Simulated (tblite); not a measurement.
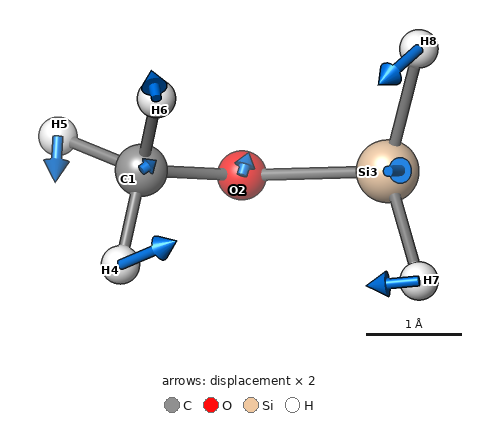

This is a relaxation of CH5OSi (charge −1). The starting structure is drawn; blue arrows show the displacements, magnified 2 times. The two geometries are superimposed by the best rigid fit.

The picture is a ball-and-stick view, seen face on.

Method: GFN2-xTB geometry optimisation, gas phase (tblite 0.8.0). 

> Which element moves most?

Hydrogen: up to 0.39 Å, against 0.26 Å for silicon.

> What happened in the run?

H4 moves most after the best rigid fit: 0.39 Å. By element the largest moves are H 0.39 Å, Si 0.26 Å, O 0.14 Å, C 0.11 Å. Some distances before and after: Si3–H7 1.437 → 1.526 Å, Si3–H8 1.458 → 1.527 Å, C1–O2 1.389 → 1.356 Å, C1–H4 1.084 → 1.107 Å. Bond angles that change, for instance: H7–Si3–H8 115.7° → 96.6°, O2–Si3–H7 115.4° → 101.0°, O2–Si3–H8 113.9° → 101.0°. Among other motions, groups turn about C1–O2 by about 20°. The energy falls by 67.7 kJ/mol in 57 geometry steps. The run took 0.22 s on 1 thread of Intel(R) Xeon(R) Processor, with other jobs on the host.
